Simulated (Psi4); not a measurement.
# [CHO2]− (formate(1-)) at HF/cc-pVTZ

What is the vertical singlet–triplet gap of [CHO2]− (formate(1-)) at HF/cc-pVTZ? 

The calculation is run with Psi4 1.11.

2 further runs of the same task are left out: 2 set aside as unsound or not needed.

### 1 The structure to begin with

[CHO2]− has 4 atoms, charge -1, and is taken as a singlet. As SMILES, `O=C[O-]`. The shape is that of a PBE0-D4/def2-TZVPD optimisation.

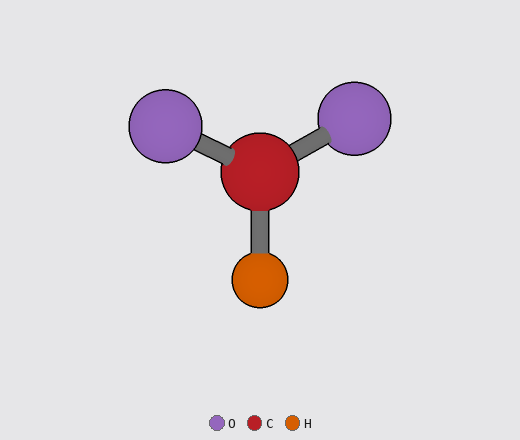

Viewed from a chosen angle; oxygen purple, carbon red, hydrogen orange.

### 2 Energy and forces at HF/cc-pVTZ

cho2.in

```
memory 2200 MB

molecule system {
  -1 1
  O     -1.183780     0.021190     0.418310
  C     -0.008510    -0.020630     0.007780
  O      0.790720    -0.973690    -0.058790
  H      0.401570     0.973130    -0.367300
  units angstrom
  symmetry c1
}

set {
  basis         cc-pVTZ
  puream        true
  e_convergence 1e-09
  d_convergence 1e-08
  scf_type      pk
}

E, wfn = gradient('scf', return_wfn=True)
oeprop(wfn, 'DIPOLE', 'MAYER_INDICES', 'MULLIKEN_CHARGES', title='SCF')
```

Started as:

```bash
$ psi4 -i cho2.in -o cho2.out -n 1
```

cho2.out:

```text
[...]
  Running in c1 symmetry.
[...]
  Nuclear repulsion =   62.760027848885883
[...]
  Multiplicity = 1
[...]
  Nalpha       = 12
  Nbeta        = 12
[...]
    Number of basis functions: 104
[...]
   @RHF iter   1:  -188.12561249230740   -8.83726e-01   5.88400e-03 DIIS/ADIIS
[...]
   @RHF iter  12:  -188.26374207057319   -7.95808e-13   1.52196e-09 DIIS
[...]
    Orbital Energies [Eh]
    ---------------------
    Doubly Occupied:
       1A    -20.266610     2A    -20.266575     3A    -11.108002
       4A     -1.145944     5A     -1.049260     6A     -0.539374
       7A     -0.417493     8A     -0.375602     9A     -0.332550
      10A     -0.195644    11A     -0.174303    12A     -0.174072
[...]
  @RHF Final Energy:  -188.26374207057319
   => Energetics <=
    Nuclear Repulsion Energy =             62.7600278488858834
    One-Electron Energy =                -389.9566851118550517
    Two-Electron Energy =                 138.9329151923959671
    Total Energy =                       -188.2637420705731870
[...]
  -Total Gradient:
     Atom            X                  Y                   Z
    ------   -----------------  -----------------  -----------------
       1       -0.029123570414     0.000496124974     0.010298538660
       2        0.006020152120     0.014569368172    -0.005506099881
       3        0.019431185783    -0.023966536433    -0.001434324857
       4        0.003672232513     0.008901043287    -0.003358113922
[...]
 Multipole Moments:
 ------------------------------------------------------------------------------------
     Multipole            Electronic (a.u.)      Nuclear  (a.u.)        Total (a.u.)
 ------------------------------------------------------------------------------------
 L = 1.  Multiply by 2.5417464519 to convert [e a0] to [Debye]
 Dipole X            :         -0.2922455            0.5005258            0.2082803
 Dipole Y            :         -0.7082605            1.2129304            0.5046698
 Dipole Z            :          0.2673106           -0.4578112           -0.1905006
 Magnitude           :                                                    0.5782411
[...]
  Mulliken Charges: (a.u.)
   Center  Symbol    Alpha    Beta     Spin     Total
       1     O     4.31040  4.31040  0.00000 -0.62080
       2     C     2.80230  2.80230  0.00000  0.39540
       3     O     4.31039  4.31039  0.00000 -0.62079
       4     H     0.57691  0.57691  0.00000 -0.15382
   Total alpha = 12.00000, Total beta = 12.00000, Total charge = -1.00000
  Mayer Bond Indices:
[...]
```

It took 7.2 s on 1 thread of Intel Xeon 6975P-C (Granite Rapids), shared host; peak memory 0.45 GiB.

### 3 The triplet: a single-point energy at UHF/cc-pVTZ

job.inp

```
memory 2.2 GB

molecule {
  -1 3
  O
  C 1 1.24561
  O 2 1.245602 1 130.4445
  H 2 1.1386 3 114.77824 1 179.9988
  symmetry c1
  no_reorient
  no_com
}

set basis cc-pVTZ
set reference uhf
set puream true
set e_convergence 1e-09
set d_convergence 1e-08
set scf_type pk
set maxiter 100

result, w = energy("hf", return_wfn=True)
```

Started as:

```bash
$ psi4 -n 1 job.inp job.out
```

job.out:

```text
[...]
  Running in c1 symmetry.
[...]
  Nuclear repulsion =   62.760010762168079
[...]
  Multiplicity = 3
[...]
  Nalpha       = 13
  Nbeta        = 11
[...]
    Number of basis functions: 104
[...]
   @UHF iter   1:  -187.90671551016931   -6.64830e-01   5.18856e-03 DIIS/ADIIS
[...]
   @UHF iter  17:  -188.04215499239928   -1.58025e-11   8.63471e-09 DIIS
[...]
   @S^2 Observed:                2.049277415E+00
[...]
    Orbital Energies [Eh]
    ---------------------
    Alpha Occupied:
       1A    -20.297702     2A    -20.297683     3A    -11.023727
       4A     -1.180284     5A     -1.093611     6A     -0.581883
       7A     -0.439594     8A     -0.408888     9A     -0.402581
      10A     -0.277979    11A     -0.252207    12A     -0.242764
      13A      0.052988
    Alpha Virtual:
      14A      0.361693    15A      0.518142    16A      0.538151
      17A      0.649128    18A      0.716025    19A      0.805758
      20A      0.897896    21A      0.929060    22A      0.989165
      23A      0.993559    24A      1.012910    25A      1.032769
[...]
  @UHF Final Energy:  -188.04215499239928
   => Energetics <=
    Nuclear Repulsion Energy =             62.7600107621680792
    One-Electron Energy =                -389.8157691270524765
    Two-Electron Energy =                 139.0136033724851359
    Total Energy =                       -188.0421549923992757
  UHF NO Occupations:
  HONO-2 :   11  A 1.9844674
  HONO-1 :   12  A 1.0000000
[...]
 Multipole Moments:
 ------------------------------------------------------------------------------------
     Multipole            Electronic (a.u.)      Nuclear  (a.u.)        Total (a.u.)
 ------------------------------------------------------------------------------------
 L = 1.  Multiply by 2.5417464519 to convert [e a0] to [Debye]
 Dipole X            :          0.0000082           -0.0000198           -0.0000117
 Dipole Y            :         -0.9588338            1.2617843            0.3029505
 Dipole Z            :         -0.4425568            0.5824245            0.1398677
 Magnitude           :                                                    0.3336795
[...]
```

Run time: 3.9 s. Hardware: 1 thread of Intel Xeon 6975P-C (Granite Rapids), shared host; peak memory 0.44 GiB.

### 4 Summary of results

At HF/cc-pVTZ:

```
                                                      quantity          value
                                         singlet: total energy  -188.26374 Eh
                                          singlet: HOMO energy       -4.74 eV
                                          singlet: LUMO energy        9.91 eV
singlet: HOMO–LUMO gap (to an unbound level, set by the basis)       14.65 eV
                             singlet: largest force on an atom     1.589 eV/Å
                                         triplet: total energy  -188.04215 Eh
                   triplet: HOMO energy (highest over α and β)        1.44 eV
                    triplet: LUMO energy (lowest over α and β)        6.08 eV
                                                 triplet: ⟨S²⟩          2.049
              vertical energy of the triplet above the singlet       6.030 eV
```

**Reading.** At this shape the triplet lies 6.03 eV (582 kJ/mol) above the singlet. For an anion a state so high probably lies above electron detachment. The largest force (singlet) is 1.59 eV/Å: the shape isn't a stationary point for this species at this level. Mulliken charges (singlet) run from -0.62 on O1 to +0.40 on C2; they depend strongly on the basis. The HOMO (triplet) lies at positive energy, 1.44 eV: the electron is unbound at this level or held by a compact basis; values depend on the basis.
